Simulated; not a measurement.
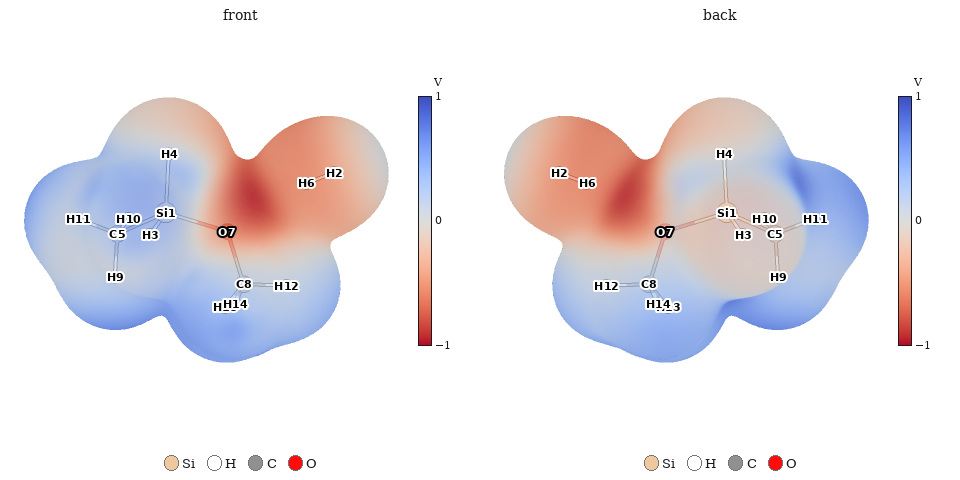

The picture shows: C2H8OSi···H2. The molecular electrostatic potential painted on the density surface at 0.001 e/bohr³, seen from the front and from behind; red is negative and blue positive.

Computed with RKS PBE/def2-SVP.

The calculation's input:

```
crystal:
  periodic: [false, false, false]
  atoms:
    - { symbol: Si, position_ang: [-0.423307, -0.130646, -0.780322] }
    - { symbol: H, position_ang: [-0.717648, 2.427351, 0.123551] }
    - { symbol: H, position_ang: [-0.109352, -1.439944, -1.465283] }
    - { symbol: H, position_ang: [-0.74233, 0.897333, -1.827646] }
    - { symbol: C, position_ang: [-1.888064, -0.389982, 0.374739] }
    - { symbol: H, position_ang: [-0.085424, 2.298847, 0.410182] }
    - { symbol: O, position_ang: [1.025985, 0.350708, 0.04391] }
    - { symbol: C, position_ang: [2.13855, -0.488156, 0.269882] }
    - { symbol: H, position_ang: [-1.645971, -1.162212, 1.130074] }
    - { symbol: H, position_ang: [-2.175467, 0.538748, 0.904086] }
    - { symbol: H, position_ang: [-2.76698, -0.740639, -0.20782] }
    - { symbol: H, position_ang: [3.056476, -0.047218, -0.17986] }
    - { symbol: H, position_ang: [2.322241, -0.603704, 1.36238] }
    - { symbol: H, position_ang: [2.011391, -1.510486, -0.157675] }
basis:
  gaussian: { orbitals: def2-SVP }
hamiltonian:
  xc: pbe
relax:
  f_tol: 0.03
  max_steps: 50
output:
  orbitals: {}
```

Run with:

```sh
dft run input.yaml --threads 2 --pin off --max-ram 3072MiB --backend cpu --events-out ev --progress --plain --runs-dir out
```

The fields are those of the relaxed geometry.

### Which sites attract a positive test charge, and which a negative one?

A positive charge is drawn to the negative regions and a negative charge to the positive ones. The most negative region (about −0.9 V) lies over H6 and O7, the most positive (about +0.7 V) over Si1.

Timing: the PBE/def2-SVP relaxation behind this (14 atoms in its input) took 44 s on 2 threads of Intel Xeon Platinum 8488C (Sapphire Rapids), with a peak memory of 0.16 GiB. The host was shared, and the program was a development build.
